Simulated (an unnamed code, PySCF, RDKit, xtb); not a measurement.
# Solving C2F2O−, step by step

Given the formula C2F2O− (charge -1, odd number of electrons) and nothing else, which arrangement of the atoms is the most stable in the gas at 298.15 K, and what are its properties?

The funnel: GFN2-xTB relaxations, single points with a density functional, relaxations at BLYP-D3(BJ)/def2-SVPD, harmonic vibrations, and a last energy at a higher level. All values are calculated.

6 further runs of the same task are left out: 6 set aside as unsound or not needed.

### Step 1. Possible bonding patterns

All bonding patterns within simple valence rules are listed by program: one Lewis structure each, at most two rings and one unusual centre or charged pair. O–O, O–halogen and N–halogen bonds and N–N–N chains are not drawn. That gives 4 candidates.

| label | SMILES | spin |
| --- | --- | --- |
| c020 | [O-]/C(F)=[C]\F | doublet |
| c401 | F[C]1O[C-]1F | doublet |
| c452 | [O-]/C(F)=[C]/F | doublet |
| c467 | [O-][C]=C(F)F | doublet |

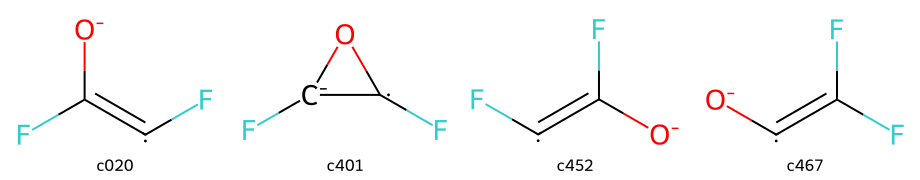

Structural formulas of the candidates.

Candidates are built by distance geometry, with a force field where one applies, in up to four conformers (letters a to d). 16 starts with atoms placed at random are added, to find patterns that the rules miss.

### Step 2. First filter: tight binding

All 25 starts are relaxed the same way. One of them, c452a (enumerated, embedded by distance geometry and MMFF94), in full:

File start.xyz:

```xyz
5
c452a
C      0.024445    -1.100951     1.528315
C     -0.186061    -0.690208     0.296203
F     -0.967493    -1.333803     2.303451
F     -0.337333    -0.277100    -0.986851
O      1.209098    -1.340348     1.835996
```

On the command line:

```console
$ xtb start.xyz --gfn 2 --opt --chrg -1 --uhf 1
```

The program printed, shortened:

```text
* xtb version 6.7.1
[...]
          :  # basis functions                  20          :
[...]
          :  # electrons                        29          :
[...]
          :  Hamiltonian                  GFN2-xTB          :
[...]
          :  net charge                         -1          :
          :  unpaired electrons                  1          :
[...]
   *** convergence criteria satisfied after 11 iterations ***
[...]
   *** GEOMETRY OPTIMIZATION CONVERGED AFTER 27 ITERATIONS ***
[...]
   *** convergence criteria satisfied after 3 iterations ***
[...]
         ::                     SUMMARY                     ::
         :::::::::::::::::::::::::::::::::::::::::::::::::::::
         :: total energy             -17.930058947173 Eh    ::
         :: gradient norm              0.000481086532 Eh/a0 ::
         :: HOMO-LUMO gap              4.257797670159 eV    ::
         ::.................................................::
         :: SCC energy               -18.001382649667 Eh    ::
         :: -> isotropic ES            0.167426909845 Eh    ::
         :: -> anisotropic ES         -0.005877651980 Eh    ::
         :: -> anisotropic XC         -0.005486570417 Eh    ::
         :: -> dispersion             -0.002277250390 Eh    ::
         :: repulsion energy           0.071323702494 Eh    ::
         :: add. restraining           0.000000000000 Eh    ::
         :: total charge              -1.000000000000 e     ::
         :::::::::::::::::::::::::::::::::::::::::::::::::::::
[...]
        15        1.0000           -0.1414112              -3.8480 (HOMO)
        16                          0.0150600               0.4098 (LUMO)
[...]
     #   Z          covCN         q      C6AA      α(0)
     1   6          2.617     0.332    21.364     7.560
     2   6          1.763    -0.188    36.719     9.798
     3   9          0.780    -0.361    13.041     4.266
     4   9          0.785    -0.307    12.404     4.160
     5   8          0.856    -0.477    23.272     6.468
[...]
     #   Z sym  total        # sym  WBO       # sym  WBO       # sym  WBO
 ---------------------------------------------------------------------------
     1   6      3.824 --     5      1.680     2      1.321     3      0.794
     2   6      2.501 --     1      1.321     4      0.976     5      0.173
     3   9      0.955 --     1      0.794     5      0.115
     4   9      1.040 --     2      0.976
     5   8      1.989 --     1      1.680     2      0.173     3      0.115
 ---------------------------------------------------------------------------
[...]
molecular dipole:
                 x           y           z       tot (Debye)
 q only:       -0.283       1.835      -1.943
   full:        0.111       1.785      -1.837       6.518
molecular quadrupole (traceless):
[...]
          | TOTAL ENERGY              -17.930058947173 Eh   |
          | GRADIENT NORM               0.000481086532 Eh/α |
          | HOMO-LUMO GAP               4.257797670159 eV   |
           -------------------------------------------------
[...]
```

### Step 3. The minima found

16 of the 25 relaxations converged; 11 ended on a minimum already found. 5 distinct structures remain:

| label | start | SMILES after | spin | energy (kcal/mol) |
| --- | --- | --- | --- | --- |
| c119 | random and drawn | [O-][C]=C(F)F | doublet | 0.0 |
| c333 | random and drawn | [O][C]([F])[C][F] ‡ | doublet | 4.4 |
| c452a | drawn and random | [O-]/C(F)=[C]/F | doublet | 5.1 |
| c030 | random and drawn | F[C]1O[C-]1F | doublet | 36.4 |
| c401c | drawn | F[C]1O[C-]1F | doublet | 39.7 |

‡ marks the bonded skeleton alone, with all bonds drawn single: no Lewis structure was assigned that passes a check against the bond lengths.

GFN2-xTB has no spin polarisation, so it can't rank spin states and is rough for open shells.

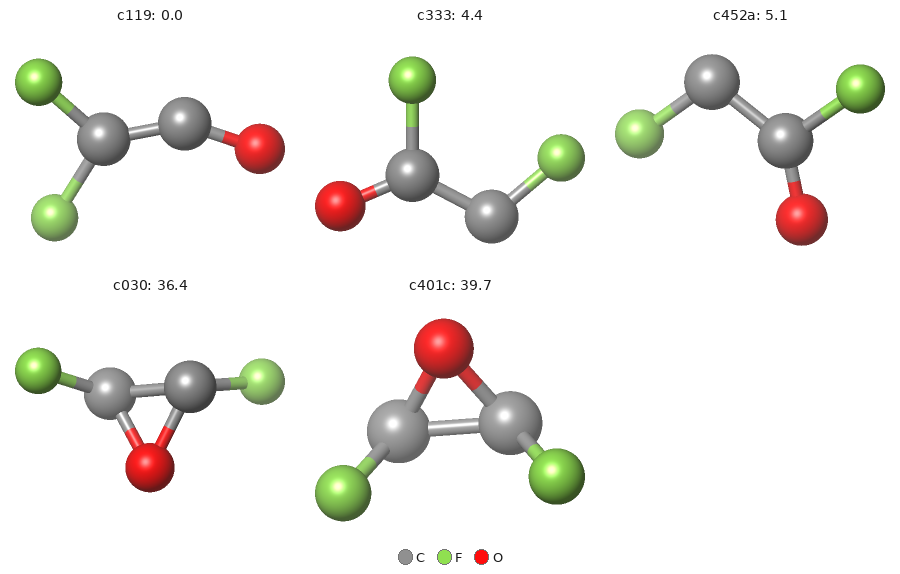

The 5 lowest minima that did not fall apart, with their GFN2-xTB energies in kcal/mol.

### Step 4. Second filter: single points

A choice of the minima (the low ones first, few conformers of a pattern, up to a cap) and the lowest that fell apart get a single point at r2SCAN-D4/def2-SVPD on the tight-binding geometry, and one at HF/STO-3G for comparison. The first, c119:

File input.yaml:

```yaml
crystal:
  periodic: [false, false, false]
  atoms:
    - {symbol: C, position_ang: [-0.380734, -0.143396, -1.022306]}
    - {symbol: C, position_ang: [-0.305721, -0.914650, 0.001475]}
    - {symbol: F, position_ang: [-1.369224, -1.369143, 0.763479]}
    - {symbol: F, position_ang: [0.864354, -1.551234, 0.681964]}
    - {symbol: O, position_ang: [0.188225, 0.478483, -1.937461]}
basis:
  gaussian: {orbitals: def2-SVPD}
total_charge: -1
magnetization: {spin_polarized: true, initial_magnetization: 1}
hamiltonian: {xc: r2scan, dispersion: d4}
scf: {lower_state_search: off}
```

On the command line:

```console
$ dft run input.yaml --threads 2 --pin off --max-ram 4350MiB --events-out events.jsonl --progress --plain --runs-dir runs
```

The program printed, shortened:

```text
Warning: RAYON_NUM_THREADS=2 ignored (pool sized by the plan → 2); use --threads N
Functional definition: r2SCAN
  name "r2SCAN"
[...]
893 factors; their error is unknown
[...]
mean field -9541.90035959 eV, -350.6583704825 hartree, gradient 6.8e-6 eV, S^2 0.756032; 0 other end points of the search recorded, 0 dependent functions left out
reference -9541.90037741 eV, -350.6583711373 hartree; 20, 19 occupied and 89, 90 virtual orbitals, 893 factors
Total energy: -9541.92046338 eV, -350.6591092831 hartree
Checks for a lower state left out: stability, starts, cluster_reference, orbital_swaps, neighbouring_geometries, increment
```

Run time: 2.6 s. Hardware: 2 threads of Arm Neoverse V1, shared host.

Relative energies in kcal/mol, each column from its lowest structure that stays in one piece:

| label | SMILES | spin | GFN2-xTB | HF/STO-3G | r2SCAN-D4/def2-SVPD |
| --- | --- | --- | --- | --- | --- |
| c452a | [O-]/C(F)=[C]/F | doublet | 5.1 | 0.0 | 0.0 |
| c333 | [O][C]([F])[C][F] ‡ | doublet | 4.4 | 1.0 | 0.4 |
| c119 | [O-][C]=C(F)F | doublet | 0.0 | 3.1 | 6.4 |
| c030 | F[C]1O[C-]1F | doublet | 36.4 | 33.4 | 57.0 |
| c401c | F[C]1O[C-]1F | doublet | 39.7 | 34.2 | 61.8 |

‡ marks the bonded skeleton alone, with all bonds drawn single: no Lewis structure was assigned that passes a check against the bond lengths.

### Step 5. Relaxing the best candidates

3 candidates are relaxed at BLYP-D3(BJ)/def2-SVPD (chosen among the lowest in one piece). The first, c452a:

File input.yaml:

```yaml
crystal:
  periodic: [false, false, false]
  atoms:
    - {symbol: C, position_ang: [0.027555, -1.079049, 1.378037]}
    - {symbol: C, position_ang: [-0.756703, -0.674408, 0.267480]}
    - {symbol: F, position_ang: [-0.883553, -1.389729, 2.468979]}
    - {symbol: F, position_ang: [0.152142, -0.359966, -0.786442]}
    - {symbol: O, position_ang: [1.203215, -1.239258, 1.649060]}
basis:
  gaussian: {orbitals: def2-SVPD}
total_charge: -1
magnetization: {spin_polarized: true, initial_magnetization: 1}
hamiltonian: {xc: {name: BLYP}, dispersion: d3bj}
relax: {f_tol: 0.003}
```

On the command line:

```console
$ dft run input.yaml --threads 2 --pin off --max-ram 4350MiB --events-out events.jsonl --progress --plain --runs-dir runs
```

The program printed, shortened:

```text
Warning: RAYON_NUM_THREADS=2 ignored (pool sized by the plan → 2); use --threads N
[...]
Functional definition: BLYP
  name "BLYP"
[...]
893 factors; their error is unknown
[...]
mean field -9545.79664253 eV, -350.8015562396 hartree, gradient 2.8e-5 eV, S^2 0.752783; 3 other end points of the search recorded, 0 dependent functions left out
[...]
reference -9545.79694432 eV, -350.8015673303 hartree; 20, 19 occupied and 89, 90 virtual orbitals, 893 factors
relax step   1: F+E_penalty+E_count = -9545.94070748 eV  Δ(F+E_penalty+E_count) = +0.000e0 eV  max|allowed force component| = 1.061e0 eV/Å  Δτ_max = 0.0000 Å  (76 SCF iters, accepted)
[...]
relax step   3: F+E_penalty+E_count = -9545.97888336 eV  Δ(F+E_penalty+E_count) = -3.674e-3 eV  max|allowed force component| = 3.436e-1 eV/Å  Δτ_max = 0.0303 Å  (39 SCF iters, accepted)
[...]
relax step   9: F+E_penalty+E_count = -9545.98428876 eV  Δ(F+E_penalty+E_count) = -1.113e-6 eV  max|allowed force component| = 4.775e-4 eV/Å  Δτ_max = 0.0002 Å  (27 SCF iters, accepted)
893 factors; their error is unknown
[...]
mean field -9545.84037551 eV, -350.8031633971 hartree, gradient 3.8e-5 eV, S^2 0.752828; 4 other end points of the search recorded, 0 dependent functions left out
[...]
reference -9545.84067883 eV, -350.8031745437 hartree; 20, 19 occupied and 89, 90 virtual orbitals, 893 factors
Total energy: -9545.98459208 eV, -350.8084632581 hartree
Atom 0 at     0.016794    -1.083568     1.389546 Å, force    -0.000427    -0.000477     0.000059 eV/Å
Atom 1 at    -0.786524    -0.659419     0.246557 Å, force    -0.000116     0.000371    -0.000113 eV/Å
Atom 2 at    -0.882943    -1.399848     2.490043 Å, force     0.000445     0.000089    -0.000259 eV/Å
Atom 3 at     0.182634    -0.370668    -0.774462 Å, force    -0.000005    -0.000143     0.000040 eV/Å
Atom 4 at     1.212694    -1.228907     1.625431 Å, force     0.000103     0.000160     0.000273 eV/Å
Dipole moment:     0.213748    -0.066008     0.165722 e Å
```

Wall time 24 s (2 threads of Arm Neoverse V1, shared host).

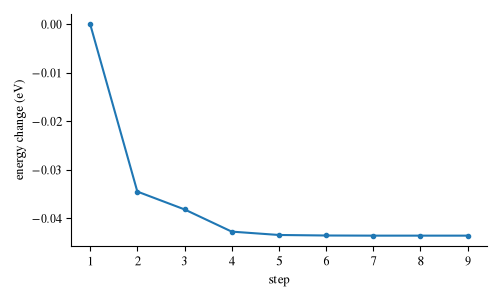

Energy along the run, all evaluated steps.

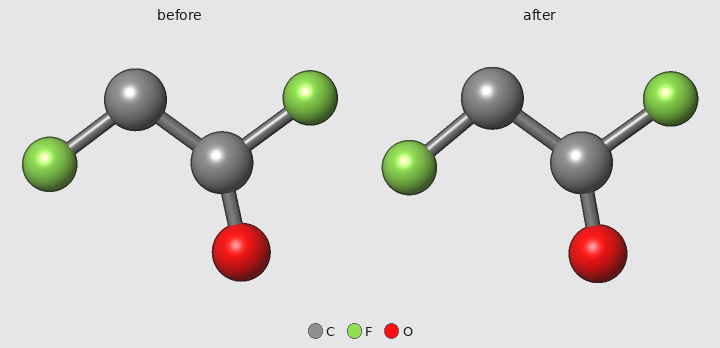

Before and after, at one scale.

After the run. Bond lengths: C1–C2 1.460 Å, C1–F3 1.456 Å, C2–F4 1.437 Å, C1–O5 1.228 Å. Angles: C1–C2–F4 104.1°, C2–C1–F3 108.3°, C2–C1–O5 136.1°, F3–C1–O5 115.5°.

### Step 6. Ranking at BLYP-D3(BJ)/def2-SVPD

| label | spin | r2SCAN-D4/def2-SVPD (kcal/mol) | BLYP-D3(BJ)/def2-SVPD, relaxed (kcal/mol) | time |
| --- | --- | --- | --- | --- |
| c333 | doublet | 0.4 | 0.0 | 24 s |
| c452a | doublet | 0.0 | 0.5 | 24 s |
| c119 | doublet | 6.4 | 4.1 | 45 s |

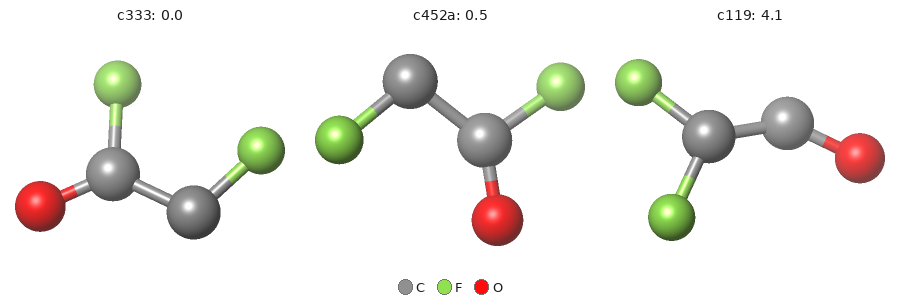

The relaxed structures, with energies at BLYP-D3(BJ)/def2-SVPD in kcal/mol.

### Step 7. Harmonic analysis of the finalists

The lowest few in one piece go on as finalists. Harmonic vibrations at BLYP-D3(BJ)/def2-SVPD test each finalist and give the zero-point energy and the thermal terms. The first, c333:

File input.yaml:

```yaml
crystal:
  periodic: [false, false, false]
  atoms:
    - {symbol: C, position_ang: [0.163609, -0.531376, -0.032037]}
    - {symbol: C, position_ang: [-0.355098, 0.010752, -1.276435]}
    - {symbol: F, position_ang: [-0.133249, 0.233341, 1.205592]}
    - {symbol: F, position_ang: [-1.061874, 1.213538, -0.984090]}
    - {symbol: O, position_ang: [0.824213, -1.550764, 0.142020]}
basis:
  gaussian:
    orbitals: def2-SVPD
total_charge: -1
hamiltonian:
  xc: {name: BLYP}
  dispersion: d3bj
magnetization:
  spin_polarized: true
  initial_magnetization: 1
scf:
  lower_state_search: off
phonons: {}
```

On the command line:

```console
$ dft run input.yaml --threads 2 --pin off --max-ram 4350MiB --events-out events.jsonl --progress --plain --runs-dir runs
```

The program printed, shortened:

```text
Warning: RAYON_NUM_THREADS=2 ignored (pool sized by the plan → 2); use --threads N
[... 2 set-up lines as earlier in the session ...]
[...]
893 factors; their error is unknown
[...]
mean field -9545.86137816 eV, -350.8039352303 hartree, gradient 4.9e-6 eV, S^2 0.753020; 0 other end points of the search recorded, 0 dependent functions left out
[...]
reference -9545.86168324 eV, -350.8039464416 hartree; 20, 19 occupied and 89, 90 virtual orbitals, 893 factors
[...]
893 factors; their error is unknown
mean field -9545.86128917 eV, -350.8039319599 hartree, gradient 2.2e-6 eV, S^2 0.753015; 0 other end points of the search recorded, 0 dependent functions left out
[...]
reference -9545.86159424 eV, -350.8039431708 hartree; 20, 19 occupied and 89, 90 virtual orbitals, 893 factors
[...]
893 factors; their error is unknown
[...]
mean field -9545.86134088 eV, -350.8039338602 hartree, gradient 1.2e-6 eV, S^2 0.753018; 0 other end points of the search recorded, 0 dependent functions left out
[...]
reference -9545.86164595 eV, -350.8039450713 hartree; 20, 19 occupied and 89, 90 virtual orbitals, 893 factors
Total energy: -9546.00530659 eV, -350.8092245022 hartree
Atom 0 at     0.163609    -0.531376    -0.032037 Å, force     0.000299    -0.000478    -0.000131 eV/Å
Atom 1 at    -0.355098     0.010752    -1.276435 Å, force     0.000259    -0.000152     0.000634 eV/Å
Atom 2 at    -0.133249     0.233341     1.205592 Å, force     0.000140    -0.000228    -0.000212 eV/Å
Atom 3 at    -1.061874     1.213538    -0.984090 Å, force    -0.000011    -0.000114    -0.000107 eV/Å
Atom 4 at     0.824213    -1.550764     0.142020 Å, force    -0.000687     0.000973    -0.000185 eV/Å
Dipole moment:    -0.071542     0.202915     0.377378 e Å
Vibrations: 95.31 261.98 472.01 525.39 580.38 614.82 858.27 1112.33 1645.59 cm⁻¹, zero-point energy 0.382249 eV
Checks for a lower state left out: stability, starts, cluster_reference, orbital_swaps, neighbouring_geometries, increment
```

It took 36 s on 2 threads of Arm Neoverse V1, shared host.

### Step 8. Thermal terms of the finalists

At 298.15 K and 1 atm, ideal gas, rigid rotor and harmonic oscillator:

| label | SMILES | spin | point group | lowest mode (cm⁻¹) | zero-point (kcal/mol) | G − E (kcal/mol) |
| --- | --- | --- | --- | --- | --- | --- |
| c333 | [O][C]([F])[C][F] ‡ | doublet | Cs | 95 | 8.8 | -9.4 |
| c452a | [O][C]([F])[C][F] ‡ | doublet | Cs | 61 | 8.9 | -9.6 |
| c119 | [O-][C]=C(F)F | doublet | C1 | 136 | 9.0 | -9.7 |

Chiral structures get −RT ln 2 for their mirror image.

‡ marks the bonded skeleton alone, with all bonds drawn single: no Lewis structure was assigned that passes a check against the bond lengths.

### Step 9. Last filter: a higher level

Each finalist gets a single point at CCSD(T)/def2-SVPD + MP2/def2-TZVPPD - MP2/def2-SVPD.

c333, CCSD(T)/def2-SVPD:

input.yaml, as its differences from that of step 7:

```diff
@@ -11,6 +11,5 @@
     orbitals: def2-SVPD
-total_charge: -1
-hamiltonian:
-  xc: {name: BLYP}
-  dispersion: d3bj
+correlation:
+  method: ccsd_t
+  frozen_orbitals: {C: 1, F: 1, O: 1}
 magnetization:
@@ -19,3 +18,3 @@
 scf:
-  lower_state_search: off
-phonons: {}
+  omitted_lower_state_checks: [cluster_reference]
+total_charge: -1
```

On the command line:

```console
$ dft run input.yaml --threads 2 --pin off --max-ram 4350MiB --events-out events.jsonl --progress --plain --runs-dir runs
```

The program printed, shortened:

```text
Warning: RAYON_NUM_THREADS=2 ignored (pool sized by the plan → 2); use --threads N
Functional definition: HF
  name "HF"
[...]
1069 factors; integrals over basis functions are off by at most 9.2e-4 eV
[...]
mean field -9500.74163253 eV, -349.1458151616 hartree, gradient 6.1e-6 eV, S^2 0.798604; 3 other end points of the search recorded, 0 dependent functions left out
5 core orbitals not correlated: weight in the atoms' cores, before any rotation towards them, 1.000 or more for the frozen orbitals, at most 0.000 for the correlated occupied ones
reference -9500.74163253 eV, -349.1458151616 hartree; 15, 14 occupied and 89, 90 virtual orbitals, 1069 factors
second order -22.55822384 eV of doubles, -0.00000000 eV of singles
cycle   1  -22.14453842 eV  change    4.1e-1 eV  update   1.4e-1
[...]
cycle  11  -23.01283434 eV  change    2.4e-5 eV  update   2.5e-5
perturbative correction -0.81740956 eV, -0.0300392472 hartree
Total energy: -9524.57187644 eV, -350.0215604723 hartree
Checks for a lower state left out: cluster_reference
```

It took 50 s on 2 threads of Arm Neoverse V1, shared host; peak memory 1.2 GiB.

### Step 10. c333 at MP2/def2-TZVPPD

File input.yaml:

```yaml
crystal:
  periodic: [false, false, false]
  atoms:
    - symbol: C
      position_ang: [0.163609, -0.531376, -0.032037]
    - symbol: C
      position_ang: [-0.355098, 0.010752, -1.276435]
    - symbol: F
      position_ang: [-0.133249, 0.233341, 1.205592]
    - symbol: F
      position_ang: [-1.061874, 1.213538, -0.984090]
    - symbol: O
      position_ang: [0.824213, -1.550764, 0.142020]
basis:
  gaussian: {orbitals: def2-TZVPPD.json}
total_charge: -1
magnetization: {spin_polarized: true, initial_magnetization: 1}
correlation: {method: mp2, frozen_orbitals: {C: 1, F: 1, O: 1}}
```

The basis set def2-TZVPPD is read from a file made from the Basis Set Exchange's data (not shown).

On the command line:

```console
$ dft run input.yaml --threads 2 --pin off --max-ram 4350MiB --events-out events.jsonl --progress --plain --runs-dir runs
```

The program printed:

```text
Warning: RAYON_NUM_THREADS=2 ignored (pool sized by the plan → 2); use --threads N
[... 2 set-up lines as earlier in the session ...]
  exchange = exact_x
  correlation = 0
1244 factors; integrals over basis functions are off by at most 8.2e-4 eV
mean field evaluation 1: about -9508.6490 eV, gradient 2.6e1 eV
mean field evaluation 2: about -9508.6531 eV, gradient 2.6e1 eV
mean field evaluation 4: about -9511.7490 eV, gradient 3.9e0 eV
mean field evaluation 8: about -9511.9000 eV, gradient 3.7e-1 eV
mean field evaluation 16: about -9511.9087 eV, gradient 1.8e-6 eV
mean field -9511.90874533 eV, -349.5561989875 hartree, gradient 1.8e-6 eV, S^2 0.797274; 3 other end points of the search recorded, 0 dependent functions left out
5 core orbitals not correlated: weight in the atoms' cores, before any rotation towards them, 1.000 or more for the frozen orbitals, at most 0.000 for the correlated occupied ones
reference -9511.90874533 eV, -349.5561989875 hartree; 15, 14 occupied and 174, 175 virtual orbitals, 1244 factors
second order -27.97133829 eV of doubles, -0.00000000 eV of singles
Total energy: -9539.88008362 eV, -350.5841267101 hartree
```

Run time: 9.6 s. Hardware: 2 threads of Arm Neoverse V1, shared host.

### Step 11. c452a at CCSD(T)/def2-SVPD

File input.yaml:

```yaml
crystal:
  periodic: [false, false, false]
  atoms:
    - symbol: C
      position_ang: [0.016794, -1.083568, 1.389546]
    - symbol: C
      position_ang: [-0.786524, -0.659419, 0.246557]
    - symbol: F
      position_ang: [-0.882943, -1.399848, 2.490043]
    - symbol: F
      position_ang: [0.182634, -0.370668, -0.774462]
    - symbol: O
      position_ang: [1.212694, -1.228907, 1.625431]
basis:
  gaussian: {orbitals: def2-SVPD}
magnetization: {spin_polarized: true, initial_magnetization: 1}
scf: {omitted_lower_state_checks: [cluster_reference]}
correlation: {method: ccsd_t, frozen_orbitals: {C: 1, F: 1, O: 1}}
total_charge: -1
```

On the command line:

```console
$ dft run input.yaml --threads 2 --pin off --max-ram 4350MiB --events-out events.jsonl --progress --plain --runs-dir runs
```

The program printed, shortened:

```text
Warning: RAYON_NUM_THREADS=2 ignored (pool sized by the plan → 2); use --threads N
[... 2 set-up lines as earlier in the session ...]
[...]
1069 factors; integrals over basis functions are off by at most 9.6e-4 eV
[...]
mean field -9500.81111155 eV, -349.1483684683 hartree, gradient 6.3e-6 eV, S^2 0.790182; 3 other end points of the search recorded, 0 dependent functions left out
5 core orbitals not correlated: weight in the atoms' cores, before any rotation towards them, 1.000 or more for the frozen orbitals, at most 0.000 for the correlated occupied ones
reference -9500.81111155 eV, -349.1483684683 hartree; 15, 14 occupied and 89, 90 virtual orbitals, 1069 factors
second order -22.52880855 eV of doubles, -0.00000000 eV of singles
cycle   1  -22.11857097 eV  change    4.1e-1 eV  update   1.4e-1
[...]
cycle  11  -22.97431986 eV  change    2.1e-5 eV  update   2.4e-5
perturbative correction -0.80629658 eV, -0.0296308526 hartree
Total energy: -9524.59172798 eV, -350.0222900033 hartree
Checks for a lower state left out: cluster_reference
```

Run time: 48 s. Hardware: 2 threads of Arm Neoverse V1, shared host; peak memory 1.2 GiB.

(Part 1 of 2 ends here.)
